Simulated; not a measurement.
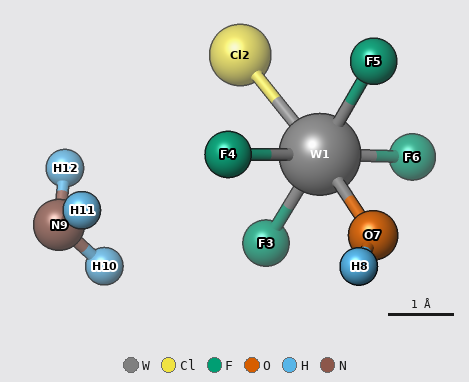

Figure 1. The structure as given in the input (ball-and-stick view, seen at a tilt; atoms are numbered from 1 in the order of the input). Sticks mark near contacts.

## Run report: WNH$_{4}$ClOF$_{4}$, nudged elastic band (part 1 of 2)

System: WNH$_{4}$ClOF$_{4}$.
Method: RKS PBE/def2-SVP.

The run did not end well. It belongs to a series of runs on one base structure; here: band between the two ends.

### Input file
```yaml
crystal:
  periodic: [false, false, false]
  atoms:
    - { symbol: W, position_ang: [-0.248304, -0.314167, -0.106129] }
    - { symbol: Cl, position_ang: [-0.435182, -0.189932, 2.20046] }
    - { symbol: F, position_ang: [1.618793, -0.34319, 0.105616] }
    - { symbol: F, position_ang: [-0.243403, 1.573436, -0.122151] }
    - { symbol: F, position_ang: [-2.117512, -0.356887, -0.209658] }
    - { symbol: F, position_ang: [-0.243003, -2.1799, -0.147447] }
    - { symbol: O, position_ang: [-0.080237, -0.196297, -1.968451] }
    - { symbol: H, position_ang: [0.025235, 0.507093, -2.637267] }
    - { symbol: "N", position_ang: [2.383898, 2.470412, 1.571041] }
    - { symbol: H, position_ang: [2.800184, 1.673228, 1.070228] }
    - { symbol: H, position_ang: [1.642825, 2.82671, 0.95204] }
    - { symbol: H, position_ang: [1.887904, 2.055092, 2.372318] }
basis:
  gaussian: { orbitals: def2-SVP }
hamiltonian:
  xc: pbe
neb:
  order_check: false
  images: 9
  f_tol: 0.05
  max_iterations: 60
  final_atoms:
    - { symbol: W, position_ang: [0.18520483, 0.13923664, -0.30448395] }
    - { symbol: Cl, position_ang: [0.70765034, 1.38503027, 3.87513953] }
    - { symbol: F, position_ang: [1.57367117, -1.03884084, 0.11834261] }
    - { symbol: F, position_ang: [-1.01352825, 1.57339518, -0.31198473] }
    - { symbol: F, position_ang: [-0.79724664, -0.58850515, 1.12510846] }
    - { symbol: F, position_ang: [-0.83869372, -1.08432344, -1.3557282] }
    - { symbol: O, position_ang: [0.89363019, 0.57301938, -2.01394927] }
    - { symbol: H, position_ang: [0.56967805, 0.11945999, -2.81785542] }
    - { symbol: "N", position_ang: [1.35237079, 1.44200778, 0.63479263] }
    - { symbol: H, position_ang: [2.33387039, 1.25595842, 0.8784538] }
    - { symbol: H, position_ang: [1.15492321, 2.45042304, 0.6786337] }
    - { symbol: H, position_ang: [0.86966763, 1.29873673, 2.57413083] }
  initial_path:
    images:
      - { positions_ang: [[-0.248304, -0.314167, -0.106129], [-0.435182, -0.189932, 2.20046], [1.618793, -0.34319, 0.105616], [-0.243403, 1.573436, -0.122151], [-2.117512, -0.356887, -0.209658], [-0.243003, -2.1799, -0.147447], [-0.080237, -0.196297, -1.968451], [0.025235, 0.507093, -2.637267], [2.383898, 2.470412, 1.571041], [2.800184, 1.673228, 1.070228], [1.642825, 2.82671, 0.95204], [1.887904, 2.055092, 2.372318]] }
      - { positions_ang: [[-0.19860479, -0.25321404, -0.08014157], [-0.33923595, -0.14136811, 2.31291618], [1.6650158, -0.27405661, 0.08320929], [-0.19719632, 1.62676511, -0.10133079], [-2.06391417, -0.28976587, -0.15691962], [-0.19185166, -2.11569718, -0.10482435], [-0.07043228, -0.16773862, -1.95784804], [0.11732154, 0.55255429, -2.56560501], [2.22014573, 2.30565918, 1.39915168], [2.72323572, 1.61230412, 1.11221672], [1.59662134, 2.79379905, 0.85148968], [1.73009303, 1.87635667, 2.28828581]] }
      - { positions_ang: [[-0.14890557, -0.19226107, -0.05415413], [-0.2432899, -0.09280421, 2.42537236], [1.7112386, -0.20492321, 0.06080258], [-0.15098963, 1.68009422, -0.08051057], [-2.01031634, -0.22264473, -0.10418124], [-0.14070031, -2.05149437, -0.06220169], [-0.06062756, -0.13918023, -1.94724507], [0.20940808, 0.59801558, -2.49394301], [2.05639347, 2.14090636, 1.22726236], [2.64628743, 1.55138024, 1.15420544], [1.55041768, 2.76088809, 0.75093937], [1.57228207, 1.69762134, 2.20425363]] }
      - { positions_ang: [[-0.09920636, -0.13130811, -0.0281667], [-0.14734385, -0.04424032, 2.53782854], [1.75746139, -0.13578982, 0.03839586], [-0.10478295, 1.73342333, -0.05969036], [-1.95671851, -0.1555236, -0.05144286], [-0.08954897, -1.98729155, -0.01957904], [-0.05082284, -0.11062185, -1.93664211], [0.30149462, 0.64347686, -2.42228102], [1.8926412, 1.97615354, 1.05537304], [2.56933915, 1.49045636, 1.19619415], [1.50421401, 2.72797714, 0.65038905], [1.4144711, 1.518886, 2.12022144]] }
      - { positions_ang: [[-0.04950715, -0.07035515, -0.00217927], [-0.0513978, 0.00432358, 2.65028472], [1.80368419, -0.06665643, 0.01598915], [-0.05857627, 1.78675245, -0.03887015], [-1.90312068, -0.08840246, 0.00129551], [-0.03839762, -1.92308874, 0.02304361], [-0.04101812, -0.08206346, -1.92603914], [0.39358116, 0.68893815, -2.35061903], [1.72888894, 1.81140073, 0.88348373], [2.49239086, 1.42953247, 1.23818287], [1.45801035, 2.69506619, 0.54983873], [1.25666014, 1.34015067, 2.03618926]] }
      - { positions_ang: [[0.00019207, -0.00940218, 0.02380817], [0.04454825, 0.05288747, 2.7627409], [1.84990699, 0.00247696, -0.00641756], [-0.01236958, 1.84008156, -0.01804993], [-1.84952285, -0.02128133, 0.05403389], [0.01275372, -1.85888592, 0.06566626], [-0.0312134, -0.05350508, -1.91543618], [0.4856677, 0.73439944, -2.27895703], [1.56513667, 1.64664791, 0.71159441], [2.41544258, 1.36860859, 1.28017159], [1.41180669, 2.66215524, 0.44928842], [1.09884917, 1.16141534, 1.95215707]] }
      - { positions_ang: [[0.03719462, 0.02032558, -0.04185026], [0.17716866, 0.31931603, 2.98522063], [1.79465983, -0.2057866, 0.01853447], [-0.21260132, 1.78674428, -0.07683689], [-1.63906761, -0.13472609, 0.26824881], [-0.15753577, -1.70397343, -0.21861263], [0.15375532, 0.07179981, -1.9351388], [0.50246977, 0.61141155, -2.38673671], [1.52258349, 1.60571988, 0.69623405], [2.39912814, 1.34607856, 1.19982803], [1.36043, 2.6198088, 0.49515747], [1.05301286, 1.18887962, 2.07655183]] }
      - { positions_ang: [[0.07419717, 0.05005335, -0.10750868], [0.30978908, 0.58574459, 3.20770035], [1.73941266, -0.41405016, 0.04348651], [-0.41283305, 1.73340701, -0.13562385], [-1.42861237, -0.24817086, 0.48246372], [-0.32782525, -1.54906093, -0.50289152], [0.33872404, 0.1971047, -1.95484142], [0.51927184, 0.48842366, -2.49451639], [1.48003032, 1.56479186, 0.6808737], [2.3828137, 1.32354852, 1.11948447], [1.3090533, 2.57746236, 0.54102653], [1.00717655, 1.21634389, 2.20094658]] }
      - { positions_ang: [[0.11119973, 0.07978111, -0.1731671], [0.4424095, 0.85217315, 3.43018008], [1.6841655, -0.62231372, 0.06843854], [-0.61306478, 1.68006973, -0.19441081], [-1.21815712, -0.36161562, 0.69667863], [-0.49811474, -1.39414843, -0.78717041], [0.52369276, 0.3224096, -1.97454403], [0.53607391, 0.36543577, -2.60229606], [1.43747714, 1.52386383, 0.66551334], [2.36649926, 1.30101849, 1.03914091], [1.25767661, 2.53511592, 0.58689559], [0.96134024, 1.24380817, 2.32534133]] }
      - { positions_ang: [[0.14820228, 0.10950888, -0.23882552], [0.57502992, 1.11860171, 3.65265981], [1.62891834, -0.83057728, 0.09339057], [-0.81329651, 1.62673246, -0.25319777], [-1.00770188, -0.47506039, 0.91089355], [-0.66840423, -1.23923593, -1.0714493], [0.70866147, 0.44771449, -1.99424665], [0.55287598, 0.24244788, -2.71007574], [1.39492396, 1.48293581, 0.65015299], [2.35018482, 1.27848845, 0.95879736], [1.20629991, 2.49276948, 0.63276464], [0.91550393, 1.27127245, 2.44973608]] }
      - { positions_ang: [[0.18520483, 0.13923664, -0.30448395], [0.70765034, 1.38503027, 3.87513953], [1.57367117, -1.03884084, 0.11834261], [-1.01352825, 1.57339518, -0.31198473], [-0.79724664, -0.58850515, 1.12510846], [-0.83869372, -1.08432344, -1.3557282], [0.89363019, 0.57301938, -2.01394927], [0.56967805, 0.11945999, -2.81785542], [1.35237079, 1.44200778, 0.63479263], [2.33387039, 1.25595842, 0.8784538], [1.15492321, 2.45042304, 0.6786337], [0.86966763, 1.29873673, 2.57413083]] }
```

Run on 4 threads of Intel Xeon @ 2.50GHz (Skylake/Cascade Lake), 12 GiB of memory available, shared host.

Command:
```bash
dft run input.yaml --threads 4 --pin off --max-ram 5120MiB --backend cpu --events-out ev --progress --plain --runs-dir out
```

### Output
```
Engine: dft, x86_64-unknown-linux-gnu
Functional definition: PBE
  parameter kappa = 0.804
  parameter beta = 0.06672455060314922
  exchange = pbe_x(kappa = kappa, mu = beta*pi^2/3)
  correlation = pbe_c(beta = beta)
1641 factors; their error is unknown
mean field evaluation 1: about -28771.0143 eV, gradient 1.1e2 eV
mean field evaluation 2: about -28452.3261 eV, gradient 3.3e2 eV
mean field evaluation 4: about -28790.3422 eV, gradient 3.5e1 eV
mean field evaluation 8: about -28792.5754 eV, gradient 6.7e0 eV
mean field evaluation 16: about -28792.5671 eV, gradient 1.1e-1 eV
mean field evaluation 32: about -28789.5125 eV, gradient 2.0e1 eV
mean field -28792.56713478 eV, -1058.1073259004 hartree, gradient 5.1e-5 eV, S^2 0.000000; 3 other end points of the search recorded, 0 dependent functions left out
the calculation of the forces begins
reference -28792.56720634 eV, -1058.1073285299 hartree; 43, 43 occupied and 111, 111 virtual orbitals, 1641 factors
1641 factors; their error is unknown
mean field evaluation 64: about -28792.4122 eV, gradient 2.3e-4 eV
mean field -28792.41219353 eV, -1058.1016319142 hartree, gradient 3.2e-5 eV, S^2 0.000000; 0 other end points of the search recorded, 0 dependent functions left out
[... from here on the field's lines of each further geometry are left out, up to the last ...]
NEB iter   1: max|band force component| = 6.684e1 eV/Å  barrier→ = 13.1161 eV  barrier← = 12.9611 eV  Δτ_max = 0.2000 Å  (1017 SCF iters)
NEB iter   2: max|band force component| = 6.449e0 eV/Å  barrier→ = 3.8845 eV  barrier← = 3.7296 eV  Δτ_max = 0.2000 Å  (401 SCF iters)
NEB iter   3: max|band force component| = 5.055e0 eV/Å  barrier→ = 1.4722 eV  barrier← = 1.3173 eV  Δτ_max = 0.2000 Å  (380 SCF iters)
NEB iter   4: max|band force component| = 1.628e0 eV/Å  barrier→ = 1.1676 eV  barrier← = 1.0126 eV  Δτ_max = 0.2000 Å  (370 SCF iters)
NEB iter   5: max|band force component| = 9.119e-1 eV/Å  barrier→ = 1.1123 eV  barrier← = 0.9573 eV  Δτ_max = 0.2000 Å  (352 SCF iters)
NEB iter   6: max|band force component| = 1.126e0 eV/Å  barrier→ = 0.9870 eV  barrier← = 0.8320 eV  Δτ_max = 0.1010 Å  (395 SCF iters)
NEB iter   7: max|band force component| = 7.627e-1 eV/Å  barrier→ = 0.8764 eV  barrier← = 0.7215 eV  Δτ_max = 0.1020 Å  (356 SCF iters)
NEB iter   8: max|band force component| = 5.843e-1 eV/Å  barrier→ = 0.8089 eV  barrier← = 0.6540 eV  Δτ_max = 0.1014 Å  (354 SCF iters)
NEB iter   9: max|band force component| = 5.160e-1 eV/Å  barrier→ = 0.7742 eV  barrier← = 0.6193 eV  Δτ_max = 0.1021 Å  (333 SCF iters)
NEB iter  10: max|band force component| = 6.493e-1 eV/Å  barrier→ = 0.7383 eV  barrier← = 0.5834 eV  Δτ_max = 0.0503 Å  (325 SCF iters)
NEB iter  11: max|band force component| = 3.476e-1 eV/Å  barrier→ = 0.7115 eV  barrier← = 0.5566 eV  CI = image 6  Δτ_max = 0.1008 Å  (300 SCF iters)
NEB iter  12: max|band force component| = 1.742e-1 eV/Å  barrier→ = 0.7411 eV  barrier← = 0.5862 eV  CI = image 6  Δτ_max = 0.1011 Å  (325 SCF iters)
NEB iter  13: max|band force component| = 2.957e-1 eV/Å  barrier→ = 0.7283 eV  barrier← = 0.5734 eV  CI = image 6  Δτ_max = 0.0504 Å  (320 SCF iters)
NEB iter  14: max|band force component| = 2.676e-1 eV/Å  barrier→ = 0.7198 eV  barrier← = 0.5648 eV  CI = image 6  Δτ_max = 0.0505 Å  (310 SCF iters)
NEB iter  15: max|band force component| = 2.328e-1 eV/Å  barrier→ = 0.7162 eV  barrier← = 0.5613 eV  CI = image 6  Δτ_max = 0.0502 Å  (302 SCF iters)
NEB iter  16: max|band force component| = 1.333e-1 eV/Å  barrier→ = 0.7146 eV  barrier← = 0.5596 eV  CI = image 6  Δτ_max = 0.0501 Å  (304 SCF iters)
NEB iter  17: max|band force component| = 1.295e-1 eV/Å  barrier→ = 0.7136 eV  barrier← = 0.5586 eV  CI = image 6  Δτ_max = 0.0501 Å  (300 SCF iters)
NEB iter  18: max|band force component| = 1.365e-1 eV/Å  barrier→ = 0.7129 eV  barrier← = 0.5580 eV  CI = image 6  Δτ_max = 0.0502 Å  (305 SCF iters)
NEB iter  19: max|band force component| = 2.046e-1 eV/Å  barrier→ = 0.7123 eV  barrier← = 0.5573 eV  CI = image 6  Δτ_max = 0.0503 Å  (307 SCF iters)
NEB iter  20: max|band force component| = 2.537e-1 eV/Å  barrier→ = 0.7116 eV  barrier← = 0.5567 eV  CI = image 6  Δτ_max = 0.1010 Å  (306 SCF iters)
NEB iter  21: max|band force component| = 3.505e-1 eV/Å  barrier→ = 0.7107 eV  barrier← = 0.5558 eV  CI = image 6  Δτ_max = 0.1005 Å  (332 SCF iters)
NEB iter  22: max|band force component| = 3.352e-1 eV/Å  barrier→ = 0.7098 eV  barrier← = 0.5549 eV  CI = image 6  Δτ_max = 0.0998 Å  (322 SCF iters)
NEB iter  23: max|band force component| = 3.083e-1 eV/Å  barrier→ = 0.7085 eV  barrier← = 0.5536 eV  CI = image 6  Δτ_max = 0.1009 Å  (314 SCF iters)
NEB iter  24: max|band force component| = 2.915e-1 eV/Å  barrier→ = 0.7069 eV  barrier← = 0.5520 eV  CI = image 6  Δτ_max = 0.1010 Å  (319 SCF iters)
NEB iter  25: max|band force component| = 2.735e-1 eV/Å  barrier→ = 0.7046 eV  barrier← = 0.5497 eV  CI = image 6  Δτ_max = 0.1007 Å  (321 SCF iters)
NEB iter  26: max|band force component| = 2.500e-1 eV/Å  barrier→ = 0.7010 eV  barrier← = 0.5461 eV  CI = image 6  Δτ_max = 0.1005 Å  (321 SCF iters)
NEB iter  27: max|band force component| = 2.950e-1 eV/Å  barrier→ = 0.6947 eV  barrier← = 0.5398 eV  CI = image 6  Δτ_max = 0.1013 Å  (318 SCF iters)
NEB iter  28: max|band force component| = 2.980e-1 eV/Å  barrier→ = 0.6818 eV  barrier← = 0.5268 eV  CI = image 6  Δτ_max = 0.1022 Å  (326 SCF iters)
NEB iter  29: max|band force component| = 3.882e-1 eV/Å  barrier→ = 0.6536 eV  barrier← = 0.4987 eV  CI = image 6  Δτ_max = 0.0506 Å  (328 SCF iters)
NEB iter  30: max|band force component| = 2.865e0 eV/Å  barrier→ = 0.6709 eV  barrier← = 0.5159 eV  CI = image 2  Δτ_max = 0.0501 Å  (307 SCF iters)
NEB iter  31: max|band force component| = 4.941e-1 eV/Å  barrier→ = 0.6504 eV  barrier← = 0.4955 eV  CI = image 6  Δτ_max = 0.1023 Å  (304 SCF iters)
NEB iter  32: max|band force component| = 3.292e0 eV/Å  barrier→ = 0.6556 eV  barrier← = 0.5006 eV  CI = image 2  Δτ_max = 0.1012 Å  (333 SCF iters)
NEB iter  33: max|band force component| = 8.869e-1 eV/Å  barrier→ = 0.6972 eV  barrier← = 0.5422 eV  CI = image 6  Δτ_max = 0.2000 Å  (327 SCF iters)
NEB iter  34: max|band force component| = 3.496e0 eV/Å  barrier→ = 0.5593 eV  barrier← = 0.4044 eV  CI = image 2  Δτ_max = 0.2000 Å  (334 SCF iters)
NEB iter  35: max|band force component| = 1.437e0 eV/Å  barrier→ = 0.8562 eV  barrier← = 0.7013 eV  CI = image 6  Δτ_max = 0.2000 Å  (347 SCF iters)
NEB iter  36: max|band force component| = 8.688e-1 eV/Å  barrier→ = 0.5837 eV  barrier← = 0.4288 eV  CI = image 6  Δτ_max = 0.2000 Å  (336 SCF iters)
NEB iter  37: max|band force component| = 3.297e0 eV/Å  barrier→ = 0.5567 eV  barrier← = 0.4017 eV  CI = image 2  Δτ_max = 0.2000 Å  (339 SCF iters)
NEB iter  38: max|band force component| = 9.265e-1 eV/Å  barrier→ = 0.6951 eV  barrier← = 0.5402 eV  CI = image 6  Δτ_max = 0.2000 Å  (352 SCF iters)
NEB iter  39: max|band force component| = 1.577e0 eV/Å  barrier→ = 0.6422 eV  barrier← = 0.4873 eV  CI = image 6  Δτ_max = 0.1007 Å  (333 SCF iters)
NEB iter  40: max|band force component| = 1.978e0 eV/Å  barrier→ = 0.6965 eV  barrier← = 0.5416 eV  CI = image 6  Δτ_max = 0.1977 Å  (324 SCF iters)
NEB iter  41: max|band force component| = 1.328e0 eV/Å  barrier→ = 0.8341 eV  barrier← = 0.6792 eV  CI = image 6  Δτ_max = 0.2000 Å  (364 SCF iters)
NEB iter  42: max|band force component| = 1.603e0 eV/Å  barrier→ = 0.7439 eV  barrier← = 0.5889 eV  CI = image 6  Δτ_max = 0.1011 Å  (351 SCF iters)
NEB iter  43: max|band force component| = 4.300e-1 eV/Å  barrier→ = 0.6702 eV  barrier← = 0.5152 eV  CI = image 6  Δτ_max = 0.2000 Å  (339 SCF iters)
NEB iter  44: max|band force component| = 3.061e0 eV/Å  barrier→ = 0.5908 eV  barrier← = 0.4358 eV  CI = image 8  Δτ_max = 0.1016 Å  (347 SCF iters)
NEB iter  45: max|band force component| = 3.109e0 eV/Å  barrier→ = 0.5664 eV  barrier← = 0.4114 eV  CI = image 8  Δτ_max = 0.2000 Å  (331 SCF iters)
NEB iter  46: max|band force component| = 2.892e0 eV/Å  barrier→ = 0.5610 eV  barrier← = 0.4060 eV  CI = image 8  Δτ_max = 0.2000 Å  (347 SCF iters)
NEB iter  47: max|band force component| = 2.661e0 eV/Å  barrier→ = 0.5580 eV  barrier← = 0.4031 eV  CI = image 8  Δτ_max = 0.2000 Å  (334 SCF iters)
NEB iter  48: max|band force component| = 2.343e0 eV/Å  barrier→ = 0.5598 eV  barrier← = 0.4048 eV  CI = image 8  Δτ_max = 0.2000 Å  (331 SCF iters)
NEB iter  49: max|band force component| = 1.650e0 eV/Å  barrier→ = 0.5587 eV  barrier← = 0.4038 eV  CI = image 8  Δτ_max = 0.1996 Å  (334 SCF iters)
NEB iter  50: max|band force component| = 1.690e0 eV/Å  barrier→ = 0.5581 eV  barrier← = 0.4032 eV  CI = image 8  Δτ_max = 0.1991 Å  (323 SCF iters)
NEB iter  51: max|band force component| = 1.550e0 eV/Å  barrier→ = 0.5580 eV  barrier← = 0.4031 eV  CI = image 8  Δτ_max = 0.1981 Å  (326 SCF iters)
NEB iter  52: max|band force component| = 1.098e0 eV/Å  barrier→ = 0.5580 eV  barrier← = 0.4030 eV  CI = image 8  Δτ_max = 0.1955 Å  (318 SCF iters)
NEB iter  53: max|band force component| = 7.170e-1 eV/Å  barrier→ = 0.5579 eV  barrier← = 0.4030 eV  CI = image 8  Δτ_max = 0.1848 Å  (317 SCF iters)
NEB iter  54: max|band force component| = 4.988e-1 eV/Å  barrier→ = 0.5579 eV  barrier← = 0.4030 eV  CI = image 8  Δτ_max = 0.1960 Å  (326 SCF iters)
NEB iter  55: max|band force component| = 3.623e-1 eV/Å  barrier→ = 0.5579 eV  barrier← = 0.4030 eV  CI = image 8  Δτ_max = 0.2000 Å  (318 SCF iters)
NEB iter  56: max|band force component| = 3.329e-1 eV/Å  barrier→ = 0.5579 eV  barrier← = 0.4030 eV  CI = image 8  Δτ_max = 0.2000 Å  (328 SCF iters)
NEB iter  57: max|band force component| = 2.956e-1 eV/Å  barrier→ = 0.5579 eV  barrier← = 0.4030 eV  CI = image 8  Δτ_max = 0.2000 Å  (333 SCF iters)
NEB iter  58: max|band force component| = 3.094e-1 eV/Å  barrier→ = 0.5579 eV  barrier← = 0.4030 eV  CI = image 8  Δτ_max = 0.1002 Å  (304 SCF iters)
NEB iter  59: max|band force component| = 2.164e-1 eV/Å  barrier→ = 0.5579 eV  barrier← = 0.4030 eV  CI = image 8  Δτ_max = 0.1005 Å  (279 SCF iters)
the calculation of the forces begins
reference -28792.00930651 eV, -1058.0868260894 hartree; 43, 43 occupied and 111, 111 virtual orbitals, 1641 factors
these checks for a lower state are left out or cut short: starts, cluster_reference, orbital_swaps, neighbouring_geometries, increment
1641 factors; their error is unknown
mean field evaluation 4416: about -28792.4199 eV, gradient 1.4e-5 eV
mean field -28792.41986603 eV, -1058.1019138735 hartree, gradient 1.4e-5 eV, S^2 0.000000; 0 other end points of the search recorded, 0 dependent functions left out
the calculation of the forces begins
reference -28792.41993753 eV, -1058.1019165012 hartree; 43, 43 occupied and 111, 111 virtual orbitals, 1641 factors
NEB iter  60: max|band force component| = 1.862e-1 eV/Å  barrier→ = 0.5579 eV  barrier← = 0.4030 eV  CI = image 8  Δτ_max = 0.1016 Å  (291 SCF iters)
```

Run time: the PBE/def2-SVP path search behind this (12 atoms in its input) lasted 24 min of wall time on 4 threads of Intel Xeon Platinum 8175M (Skylake/Cascade Lake). The machine was shared, so the time is rough. The program was a development build.
